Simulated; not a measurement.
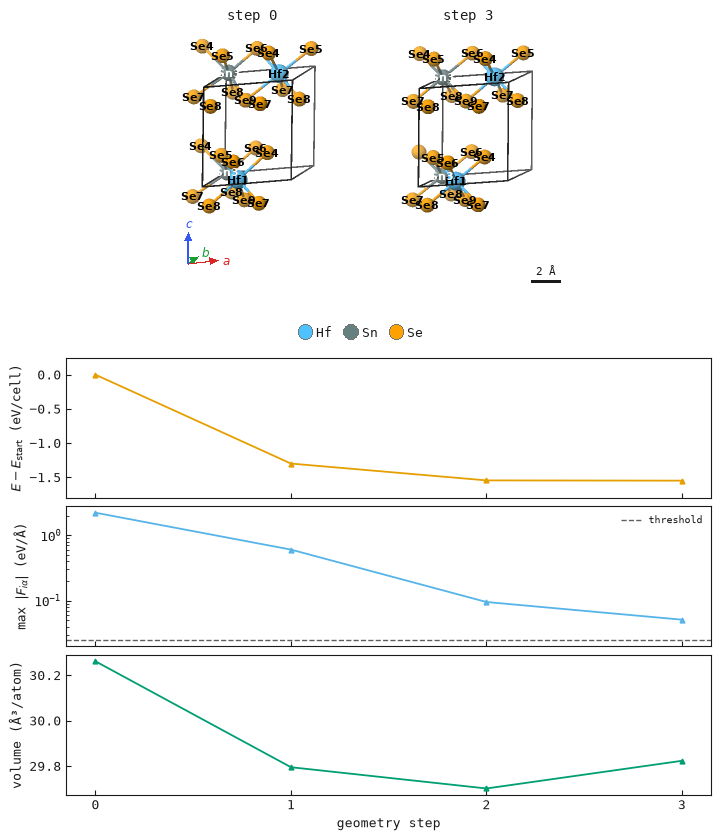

First and last geometry of a relaxation of solid Hf2SnSe6 (a generated structure, set up in P1) (coarse preliminary run), with the history of the run. Style: ball-and-stick. Shown: the cell of the calculation, reduced to other axes, slightly off an axis. Lengths and directions refer to the drawn axes.

Computed with an electronic-structure code, DFT PBE, scalar-relativistic, plane waves, PAW.

Input
```yaml
crystal:
  lattice:
    - [6.6320754364, 0.0965475153, -0.176572211]
    - [-3.2324251173, 5.707439778, 0.2138790097]
    - [-0.1924539555, 0.15806618, 7.1450617676]
  atoms:
    - { symbol: Hf, position: [0.6871750818, 0.322272294, 0.0062707173] }
    - { symbol: Hf, position: [0.3358706004, 0.6814974934, -0.0061932598] }
    - { symbol: Sn, position: [0.0166529165, 0.0335194662, 0.0044397092] }
    - { symbol: Se, position: [0.6621655366, 0.642443479, 0.2500805489] }
    - { symbol: Se, position: [0.3390549377, 0.0422208232, 0.2206817058] }
    - { symbol: Se, position: [0.9845384597, 0.3410088367, 0.2228263055] }
    - { symbol: Se, position: [0.9775585834, 0.6337917485, 0.7862519419] }
    - { symbol: Se, position: [0.656556352, -0.0060945275, 0.7607843542] }
    - { symbol: Se, position: [0.3404275319, 0.3093403865, 0.754857977] }
basis:
  ecutwfc: 420
kpoints:
  mp_grid: { grid: [6, 6, 4] }
hamiltonian:
  xc: pbe
scf:
  occupations: { method: gaussian, width: 0.2 }
  lower_state_search: "off"
output:
  forces: true
  stress: true
  eigenvalues: true
relax:
  adjacent_minimum: "off"
  f_tol: 0.025
  max_steps: 60
  cell: { stress_tol: 0.25 }
```

Command:
```bash
dft run input.yaml --threads 4 --pin off --max-ram 8192MiB --backend cpu --events-out ev --progress --plain --runs-dir out
```

> Did the run converge, and what did it change?

The run was cut off at its time limit before the relaxation converged, so the last structure is only a point on the way. Over 3 geometry steps the energy falls by 1.548 eV per cell of the calculation. Largest force component: 2.2 eV/Å at the start, 0.051 eV/Å at the end. Pressure: −0.69 GPa at the start and 0.06 GPa at the end. The atom that moves furthest relative to the cell is Se5 (0.35 Å roughly along −a). By element the largest moves are Se 0.35 Å, Hf 0.20 Å, Sn 0.19 Å. Cell: a 6.563 → 6.610 Å (+0.7 %), b 6.635 → 6.618 Å (−0.3 %), c 7.149 → 7.091 Å (−0.8 %), α 87.0° → 90.5°, β 86.3° → 87.7°, γ 61.3° → 60.0°. Volume −1.4 %. Near-neighbour distances that change, for instance: Hf2–Se9 3.083 → 2.702 Å, Hf1–Se6 2.402 → 2.705 Å, Sn3–Se4 3.042 → 2.754 Å, Hf2–Se5 2.947 → 2.694 Å. Among the angles between lasting bonds that change: Se6–Sn3–Se9 103.6° → 90.1°, Se4–Sn3–Se9 168.1° → 179.8°, Se4–Hf1–Se5 77.8° → 89.2°. The space group stays P1 (No. 1). Cost: 9.7 min on 4 threads of Arm Neoverse N1 (shared host), peak memory 1.9 GiB.

Limits of the set-up: layers or molecules are held without a dispersion correction, so their spacing is unreliable.
